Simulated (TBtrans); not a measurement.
# Nine atomic layers of AlP(001), P-terminated, between Pt(100) leads: one junction, two ways to compute it

The conductance of nine atomic layers of AlP(001), P-terminated, between Pt(100) leads, counted for one cell of the surface net, at zero bias, for electrons of each energy, on one geometry (PBE, SIESTA), by DZP basis; SZP basis. SZ, SZP and DZP are atomic-orbital bases of growing size. To fit on one net, parts of the stack are strained in the plane by up to 1.9 %. Spin–orbit coupling is left out. Both spins are treated alike.

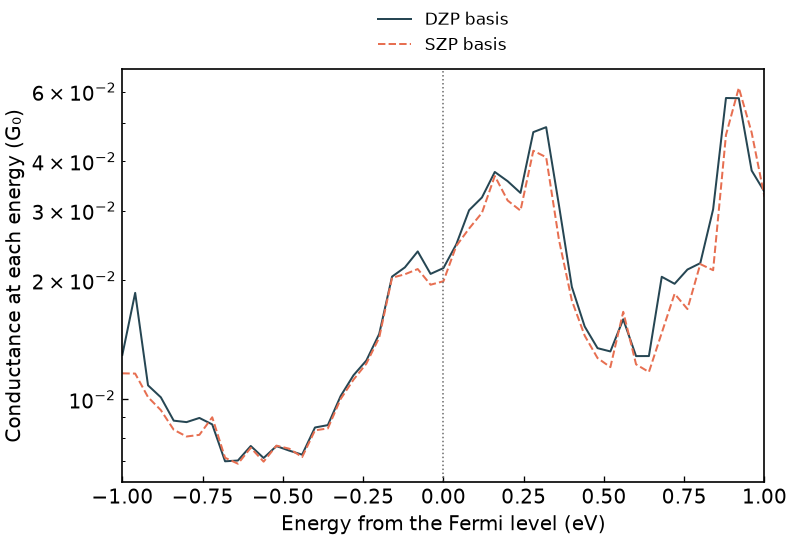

| run | conductance at the Fermi level (G₀ = 2e²/h) |
| --- | --- |
| DZP basis | 0.0215 |
| SZP basis | 0.0199 |

At the Fermi level the conductances lie within 8 % of each other. Elsewhere in the window they part by up to a factor of 1.6. Peaks and dips narrower than the step between energies can be missed or misdrawn. PBE makes the gap of a semiconductor too small, which as a rule lets too much through.

Measured cost of this study's runs, whether or not they are used above (TBtrans, transmission, PBE, Al4P5Pt26, 35 atoms, k-mesh 8×8×2, transverse mesh 14×14), all on 4 MPI ranks of Arm Neoverse V1, shared host:

| basis | wall time |
| --- | --- |
| DZP | 9.2 min |
| SZP | 3.1 min |

Each time is that of one step. Some steps read the files of earlier runs, which need not all be listed here.
